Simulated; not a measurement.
**Single-point calculation, with input and output: Si$_{3}$S**

- system: Si$_{3}$S (8 atoms in the cell)
- method: DFT PBE, scalar-relativistic, plane waves, PAW, no spin polarisation

The structure was built on a prototype by a generator; it need not be a known phase. It belongs to a series of runs on one base structure; here: the structure that the rattled TiAl3 (D0_22) type (I4/mmm, No. 139) fell into. Figures and captions count atoms from 1; the log counts them from 0 in places.

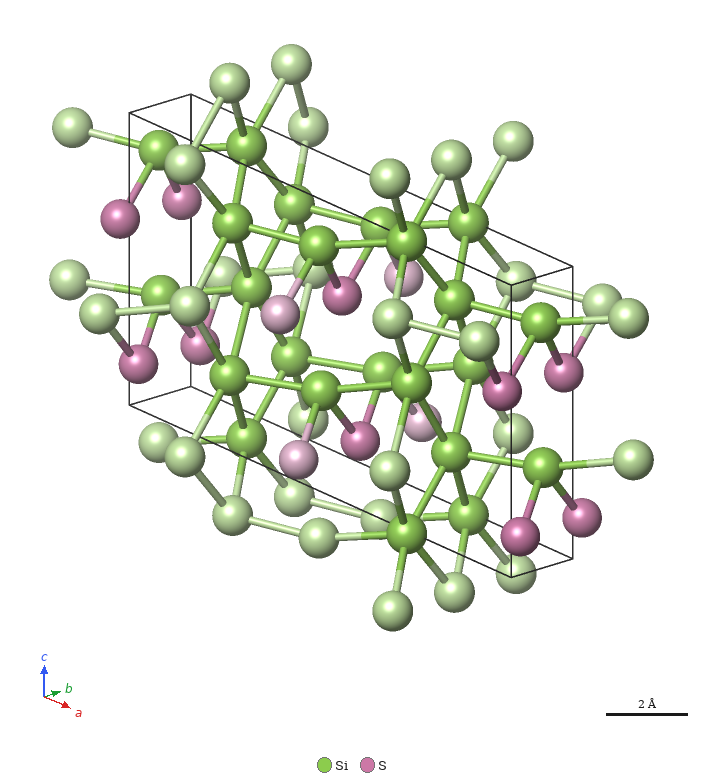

**Figure 1.** The structure as given in the input (ball-and-stick view of the cell 2 times as large as that of the calculation, set on its symmetry axes, seen slightly off an axis; neighbours outside the cell are drawn fainter).

## The input
```yaml
crystal:
  lattice:
    - [5.6004964893, -1.7395025942, 0.0]
    - [5.6004964893, 1.7395025942, 0.0]
    - [-2.3880434887, 0.0, 6.959974085]
  atoms:
    - { symbol: Si, position: [0.4971245266, 0.4971245266, 0.6542085373] }
    - { symbol: Si, position: [0.502965573, 0.502965573, 0.1617414188] }
    - { symbol: Si, position: [0.2734878735, 0.2734878735, 0.0117677666] }
    - { symbol: Si, position: [0.2608342383, 0.2608342383, 0.4884539346] }
    - { symbol: Si, position: [0.7368650993, 0.7368650993, 0.7432809333] }
    - { symbol: Si, position: [0.7292331774, 0.7292331774, 0.2178750061] }
    - { symbol: S, position: [0.9758029873, 0.9758029873, 0.8455787397] }
    - { symbol: S, position: [0.0235406306, 0.0235406306, 0.3770936635] }
basis:
  ecutwfc: 420
kpoints:
  mp_grid: { grid: [6, 6, 4] }
hamiltonian:
  xc: pbe
scf:
  occupations: { method: gaussian, width: 0.1 }
  lower_state_search: "off"
output:
  forces: true
  stress: true
  eigenvalues: true
```

Run on 1 thread of Arm Neoverse V2, 24 GiB of memory available, shared host.

Command:
```bash
dft run input.yaml --threads 1 --pin off --max-ram 2560MiB --backend cpu --events-out ev --progress --plain --runs-dir out
```

## Log
```
Engine: dft, aarch64-unknown-linux-gnu
Pseudopotentials: kind: paw
Pseudopotential: Si, paw, valence charge 4, recommended cutoff 420 eV (normal), Si.paw
Pseudopotential: S, paw, valence charge 6, recommended cutoff 420 eV (normal), S.paw
Functional definition: PBE
  parameter kappa = 0.804
  parameter beta = 0.06672455060314922
  exchange = pbe_x(kappa = kappa, mu = beta*pi^2/3)
  correlation = pbe_c(beta = beta)
Crystal: 8 atoms, lattice volume = 135.609 Å³
Basis set: ecut = 420 eV, 2643 PW (Γ), exchange–correlation on 80×80×100 points (8 copies of the dense FFT grid, shifted against one another)
Bands: 26, of which v1, the nominal top of the filled ones, is band 18 counted from 1 (17 counted from 0)
Symmetry: 2 space group operations
Space group: Cm (ITA 8), of the structure as read, at distance tolerance 5.1e-5 Å
k-points: 47 of 144 (time reversal used)
Non-local potential: Si, projectors of the file, l = 0: 2, l = 1: 2, l = 2: 2
Non-local potential: S, projectors of the file, l = 0: 2, l = 1: 2, l = 2: 2
PAW form: soft (Blöchl's): semilocal exchange-correlation on the pseudo side does not see the compensation charge
PAW one-centre angular grid: Si, 110 points (default); XC on 64 Gauss nodes
PAW one-centre angular grid: S, 110 points (default); XC on 64 Gauss nodes
Initial density: superposition of atomic densities (neutral atoms: chi_scale 0, normalization atom), corrected by the library's trained network
Initial wavefunctions: pseudopotential atomic-orbital guess
Functional: x = pbe(κ = 0.804, μ = 0.2195149727645171), c = pbe(β = 0.06672455060314922)
SCF iter   1: F=—  HF=-5617.799159 eV  |F-HF|=—  |Δ(HF+E_count)|=         —  Δρ=3.42e-3  dr2=5.48e-2  ethr=1.77e-3  ⟨swp⟩=7.5  Hψ=6912  notcnv=0  defer=2
preconditioner: auto → Kerker (q_TF=auto, 2.187 Å⁻¹)  [metal: Δε(μ)=0.021 eV  Ē_g=8.502 eV  σ=0.100 eV  W_gap=0.12  n_scr=24 (ndim 8)  ℏωp=19.1 eV  f_vac=0.000  D(μ)=3.04/eV (n_scr^D=16)]
SCF iter   2: F=—  HF=-5617.792343 eV  |F-HF|=—  |Δ(HF+E_count)|=   6.82e-3  Δρ=1.86e-3  dr2=1.58e-2  ethr=1.52e-4  ⟨swp⟩=1.0  Hψ=1598  notcnv=0  defer=2
SCF iter   3: F=—  HF=-5617.789863 eV  |F-HF|=—  |Δ(HF+E_count)|=   2.48e-3  Δρ=3.41e-4  dr2=2.16e-4  ethr=4.40e-5  ⟨swp⟩=2.3  Hψ=1480  notcnv=0  defer=2
SCF iter   4: F=—  HF=-5617.789842 eV  |F-HF|=—  |Δ(HF+E_count)|=   2.09e-5  Δρ=1.09e-4  dr2=3.28e-5  ethr=6.00e-7  ⟨swp⟩=2.6  Hψ=2042  notcnv=0  defer=2
SCF iter   5: F=—  HF=-5617.789921 eV  |F-HF|=—  |Δ(HF+E_count)|=   7.92e-5  Δρ=2.91e-5  dr2=1.54e-6  ethr=9.11e-8  ⟨swp⟩=2.7  Hψ=1922  notcnv=0  defer=2
SCF iter   6: F=-5617.789921 eV  HF=-5617.789921 eV  |F-HF|=5.53e-9  |Δ(HF+E_count)|=   1.95e-7  Δρ=7.11e-6  dr2=9.76e-8  ethr=2.78e-10  ⟨swp⟩=8.1  Hψ=6821  notcnv=0
SCF 1 converged in 6 iterations: F = -5617.789921 eV  dr2 = 9.76e-8
  greatest PAW one-centre occupation: 0.865 electrons in one spin orbital (limit 2), on the S atom at site 7 (counted from 0), in its partial waves of l = 0
SCF converged after 6 iterations
Free energy (F): -5617.789921 eV
Harris-Foulkes:  -5617.789921 eV  (|F-HF|=5.53e-9)
Internal energy: -5617.775066 eV  (E = F + TS)
E sigma→0 (E₀):  -5617.782494 eV
Entropy (-TS):   -0.014855 eV (-1.857 meV/atom)
Fermi energy:    8.629554 eV
--- Per-component energies (eV) ---
  E_band       = 89.298279
  E_kinetic    = 454.629671
  E_local      = -268.683514  (includes V_loc(G=0)·N_el)
  E_nonlocal   = 210.717771
  E_hartree    = 86.045400
  E_xc         = -526.682815
  E_vxc        = -457.213866  (∫ρ·V_xc dr)
  E_paw        = -4274.443169  (= ΣΔE_a)
  E_vpaw       = -22.244353  (= ΣTr[D̂ρ^β])
  E_aug_tail   = 0.000045  (compensation charges beyond the density's cutoff)
  E_ewald      = -1299.358456
  E_smearing   = -0.014855  (= −TS)
  E_closure    = 0.000000  (closes the sum)
  Σ components = -5617.789921   (vs F -5617.789921, Δ=0.00e0)
--- Forces (eV/Å), atoms counted from 1 ---
  atom   1  Si     0.01202216     0.00000000     0.03116602
  atom   2  Si    -0.01672767     0.00000000     0.03258492
  atom   3  Si     0.01347035     0.00000000     0.01804627
  atom   4  Si     0.03340667     0.00000000     0.05770411
  atom   5  Si    -0.06476736     0.00000000    -0.03946253
  atom   6  Si    -0.01911908     0.00000000    -0.01191698
  atom   7  S      0.07520899     0.00000000    -0.03521315
  atom   8  S     -0.03350652     0.00000000    -0.05289835
  max |Σ_I F_I| component: 1.24e-5 eV/Å
--- Stress (GPa, compression-positive) ---
        0.087159       0.000000       0.169577
        0.000000       0.051922       0.000000
        0.169577       0.000000       0.084155
  P = ⅓ Tr σ = 0.0744 GPa (0.744 kbar)
--- Band table (eV; the first three rows and the last of 47) ---
  k-point 0: bands = ["-7.0415", "-6.0661", "-2.1486", "-1.6423", "-0.0872", "0.5301", "1.4983", "3.0650", "4.2017", "4.2521", "4.9239", "5.0768", "5.2445", "6.2574", "6.6246", "7.6786", "8.2553", "9.3329", "9.4250", "10.2843", "10.4531", "11.3708", "11.4073", "11.5984", "12.0140", "12.8853"]
  k-point 1: bands = ["-6.9326", "-6.2471", "-2.1093", "-1.5132", "-0.2118", "1.2332", "1.6740", "2.0687", "3.8479", "4.3302", "4.3607", "4.8025", "5.3518", "6.8011", "7.6286", "7.8140", "7.8328", "9.1196", "9.8837", "10.2487", "10.6210", "11.3576", "11.6898", "12.2670", "12.3146", "12.7204"]
  k-point 2: bands = ["-6.6964", "-6.5504", "-2.0714", "-1.4710", "0.2605", "0.8235", "2.0806", "2.5194", "2.9285", "3.1077", "4.5079", "4.5835", "6.4598", "6.6854", "7.5415", "8.0639", "8.4356", "8.6637", "10.2695", "10.6212", "11.0770", "11.1438", "11.3672", "11.4026", "12.7673", "12.8416"]
  k-point 46: bands = ["-6.5720", "-6.4555", "-2.5767", "-2.0570", "-0.2397", "0.1808", "3.3279", "3.9945", "4.4067", "4.5199", "4.5658", "4.9495", "5.8367", "6.1167", "6.5379", "7.3341", "8.3712", "8.9886", "9.0500", "9.8337", "10.9437", "11.0842", "11.5208", "11.5993", "11.8225", "11.8719"]
```

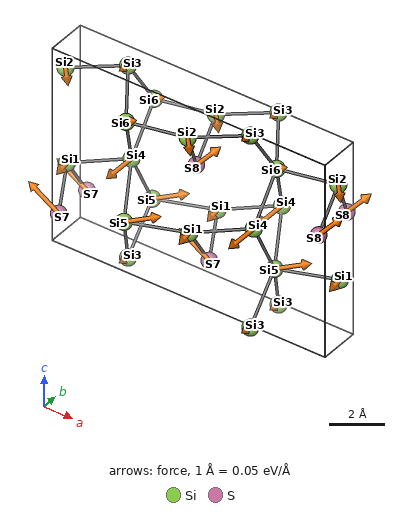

**Figure 2.** Forces on the atoms as orange arrows (ball-and-stick view of the cell 2 times as large as that of the calculation, set on its symmetry axes, seen slightly off an axis; atoms are numbered from 1 in the order of the input). The largest act on S7 (0.08 eV/Å); Si5 (0.08 eV/Å); Si4 (0.07 eV/Å); S8 (0.06 eV/Å), among others. The geometry is not a stationary point of this energy.

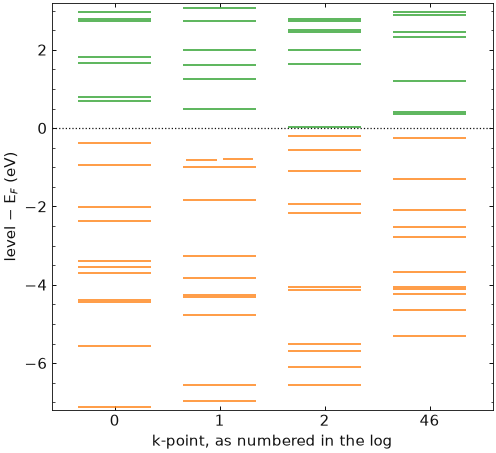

**Figure 3.** Kohn–Sham levels near the Fermi level (dotted) at the few k-points that the log prints; levels within 0.02 eV of each other stand side by side. The system is metallic on the full mesh.

## Results in brief

| quantity | value |
| --- | --- |
| outcome | converged |
| space group (tolerance 0.01 Å) | Cm (8) |
| electrons treated | 36 |
| free energy | −5617.7899 eV |
| Fermi energy | 8.630 eV |
| gap on the k-point mesh | none (metallic) |
| pressure | 0.07 GPa |
| largest force (length of the vector) | 0.083 eV/Å |
| wall time | 11 s |
| peak memory | 0.41 GiB |
